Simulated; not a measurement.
A series of calculations on CH2BN

## 1. Relaxation

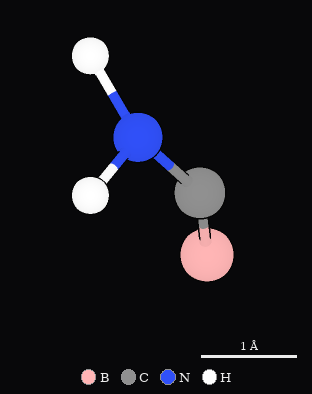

CH₂BN, before the relaxation. A ball-and-stick model, seen from a free direction.

The run was meant to prepare an end point of a later path (torsion) calculation, from a guessed geometry; whether the relaxed structure still is that end point isn't judged here.

These are results of RKS r2SCANh/def2-SVP, not measurements.

Input file:
```yaml
crystal:
  periodic: [false, false, false]
  atoms:
    - { symbol: B, position_ang: [-1.87365, 0.06715, 0.63842] }
    - { symbol: C, position_ang: [-0.6046, -0.26579, 0.44021] }
    - { symbol: "N", position_ang: [0.61762, -0.13102, -0.12159] }
    - { symbol: H, position_ang: [0.69763, -0.34841, -1.10747] }
    - { symbol: H, position_ang: [1.16299, 0.67808, 0.15042] }
basis:
  gaussian: { orbitals: def2-SVP }
hamiltonian:
  xc: r2scanh
relax:
  f_tol: 0.015
  max_steps: 40
```

Launched with:
```bash
dft run input.yaml --threads 1 --pin off --max-ram 2048MiB --backend cpu --events-out ev --progress --plain --runs-dir out
```

Q: Where does the relaxation end?

A: The atom that moves furthest after the best rigid fit is N3 (0.17 Å). Largest moves by element: N 0.17 Å, B 0.12 Å, H 0.10 Å, C 0.04 Å. Some distances before and after: B1–C2 1.327 → 1.468 Å, C2–N3 1.352 → 1.285 Å, N3–H4 1.013 → 1.025 Å. Among the angles between lasting bonds that change: C2–N3–H4 117.0° → 122.8°, B1–C2–N3 154.4° → 149.9°. The energy falls by 0.583 eV in 6 geometry steps. The largest force component goes from 7.3 to 0.015 eV/Å. Cost: 10 s on 1 thread of Intel(R) Xeon(R) Platinum 8488C (Sapphire Rapids), with other jobs on the host, peak memory 0.15 GiB.

The structure at the end:

```xyz
5

B    -1.9750    0.0446    0.6941
C    -0.5649   -0.2629    0.4234
N     0.5309   -0.0024   -0.1944
H     0.7673   -0.4129   -1.1028
H     1.2417    0.6335    0.1797
```

After the run, drawn alike:

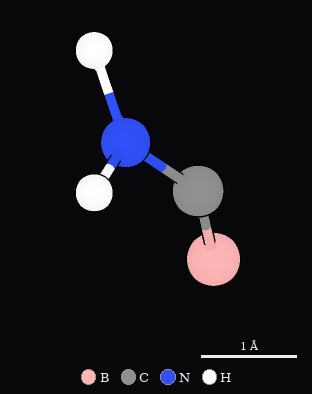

## 2. Relaxation

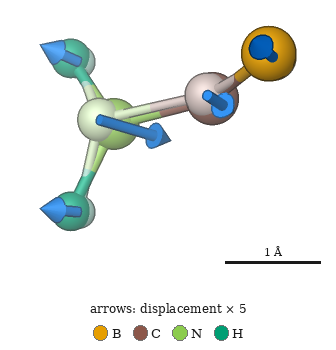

This is a relaxation of CH$_{2}$BN. The starting structure is drawn faded, the final one solid; blue arrows show the displacements, 5 times their true length. The two geometries are superimposed by the best rigid fit.

A ball-and-stick model, seen from a free direction.

The run was meant to prepare an end point of a later path (torsion) calculation, from a guessed geometry; whether the relaxed structure still is that end point isn't judged here.

The calculation used RKS r2SCANh/def2-SVP. Settings: no spin polarisation; force threshold 0.015 eV/Å; at most 40 steps.

Question: Atoms of which element are displaced furthest, and by how much?

Answer: Nitrogen: up to 0.20 Å, against 0.12 Å for carbon.

Question: What did the optimiser do to the structure, and how much energy did it gain?

Answer: The N atom moves most after the best rigid fit: 0.20 Å. By element the largest moves are N 0.20 Å, C 0.12 Å, B 0.11 Å, H 0.11 Å. Among the contacts that change: B–C 1.327 → 1.468 Å, C–N 1.352 → 1.285 Å, H–N 1.013 → 1.024 Å. Among the angles between lasting bonds that change: C–N–H 117.0° → 122.9°, B–C–N 154.4° → 149.9°. The energy falls by 0.639 eV in 6 geometry steps. The largest force component goes from 7.5 to 0.014 eV/Å.

## 3. Path

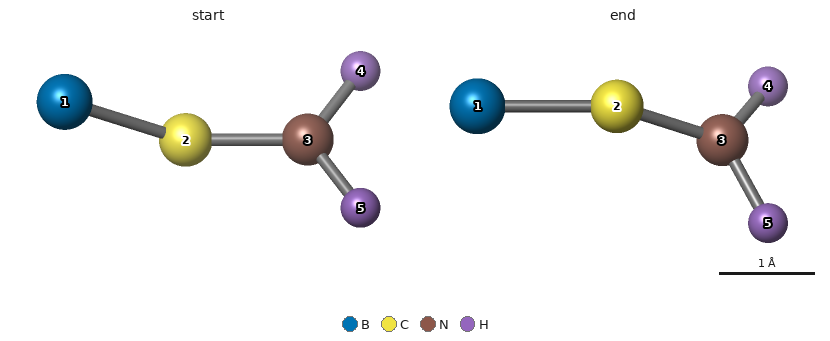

The two relaxed end points of a path for CH2BN. Style: ball-and-stick. Shown at a tilt.

These are results of an electronic-structure code, RKS r2SCANh/def2-SVP, not measurements.

Input
```yaml
crystal:
  periodic: [false, false, false]
  atoms:
    - { symbol: B, position_ang: [-1.974952, 0.044515, 0.694222] }
    - { symbol: C, position_ang: [-0.564875, -0.262906, 0.423451] }
    - { symbol: "N", position_ang: [0.530869, -0.002343, -0.19446] }
    - { symbol: H, position_ang: [0.767271, -0.412855, -1.102883] }
    - { symbol: H, position_ang: [1.241677, 0.6336, 0.17966] }
basis:
  gaussian: { orbitals: def2-SVP }
hamiltonian:
  xc: r2scanh
neb:
  order_check: false
  images: 9
  f_tol: 0.05
  max_iterations: 60
  initial_path: idpp
  final_atoms:
    - { symbol: B, position_ang: [-1.88478041, -0.22733043, 0.88266048] }
    - { symbol: C, position_ang: [-0.71924348, 0.20243255, 0.1008866] }
    - { symbol: "N", position_ang: [0.51254036, 0.05236666, -0.23231721] }
    - { symbol: H, position_ang: [0.80872464, -0.53652672, -1.01636297] }
    - { symbol: H, position_ang: [1.28274889, 0.50906893, 0.26512309] }
```

Run as
```bash
dft run input.yaml --threads 1 --pin off --max-ram 2048MiB --backend cpu --events-out ev --progress --plain --runs-dir out
```

Question: What barrier does the band find between them, and by what path?

Answer: The barrier is about 0.110 eV in both directions, with image 5 at the top; the ends have the same energy. The motion is an in-plane inversion: the angle B1–C2–N3 opens from 150° to 180° on the way and closes on the other side (150° at the end). No bond forms or breaks between the ends. Bond angles that change up to the highest image, for instance: B1–C2–N3 149.9° → 179.8°. The band converged in 7 iterations, with a climbing image at the top.

Energies of the converged images:

| image | path (Å) | E (eV) |
| --- | --- | --- |
| 0 | 0.00 | 0.000 |
| 1 | 0.08 | 0.007 |
| 2 | 0.15 | 0.029 |
| 3 | 0.23 | 0.061 |
| 4 | 0.31 | 0.095 |
| 5 | 0.38 | 0.110 |
| 6 | 0.46 | 0.094 |
| 7 | 0.54 | 0.061 |
| 8 | 0.61 | 0.029 |
| 9 | 0.69 | 0.007 |
| 10 | 0.77 | 0.000 |

The geometry at the top of the path:

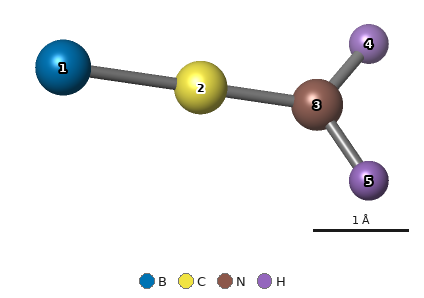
